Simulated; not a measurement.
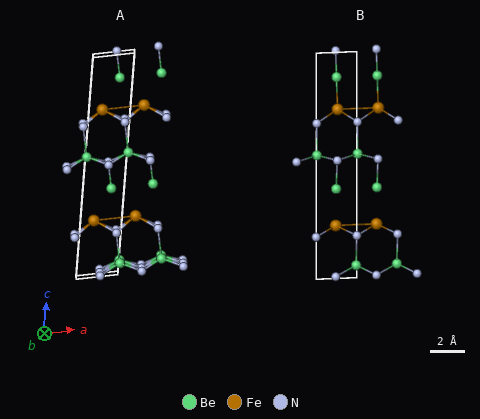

Two geometries of solid Be2FeN2 (a generated structure, set up in P1) (coarse preliminary run), drawn at one scale. One is the start of a relaxation, the other its converged end. The picture is a ball-and-stick view of the cell of the calculation, repeated 2 × 1 × 1 with one cell outlined, seen along the b axis.

These are results of an electronic-structure code, DFT PBE, scalar-relativistic, plane waves, PAW, not measurements. Set-up: plane-wave cutoff 420 eV; k-point mesh 8 × 8 × 2; occupations gaussian; smearing width 0.2 eV; no spin polarisation; cell and atoms relaxed; force threshold 0.025 eV/Å; at most 60 steps.

Which one is relaxed?

Answer. Structure A is the relaxed one. A Be atom moves most relative to the cell: 0.67 Å roughly along [1 1 0]. Largest moves by element: Be 0.67 Å, Fe 0.65 Å, N 0.39 Å. The drawn cell changes as follows: a 2.414 → 2.481 Å (+2.7 %), b 2.536 → 2.488 Å (−1.9 %), c 13.393 → 13.243 Å (−1.1 %), α 88.4° → 79.2°, β 87.7° → 79.3°, γ 89.8° → 90.0°; the volume changes by −3.8 %. Some distances before and after: Be–Fe 1.913 → 2.430 Å, Be–Fe 2.168 → 2.430 Å, Be–N 1.695 → 1.829 Å, Be–N 1.685 → 1.601 Å. Among the angles between lasting bonds that change: N–Be–N 156.8° → 147.5°, Be–N–Be 156.8° → 147.5°, Be–N–Be 97.7° → 106.3°. The space group (tolerance 0.01 Å) goes from P1 (No. 1) to I4mm (No. 107). The energy falls by 176 meV per atom in 8 accepted moves (10 points after the start). Largest force component: 2.6 eV/Å at the start, 0.0088 eV/Å at the end. The pressure goes from 7.65 to 0.09 GPa. The SCF was repeated twice at an unchanged geometry on a basis and grid sized afresh for the cell, which shifted the energy by 2.8 meV per atom at most.

Limits of the set-up: an element that often carries a moment was run without spin polarisation.

Run time: the PBE cell relaxation behind this (10 atoms in its input) took 8.2 min of wall time on one thread of Intel Xeon at 2.5 GHz (Skylake/Cascade Lake), with a peak memory of 0.48 GiB. Command: `dft run input.yaml --threads 1 --pin off --max-ram 2560MiB --backend cpu --events-out ev --progress --plain --runs-dir out`. The host was shared with other jobs. The program was a development build.
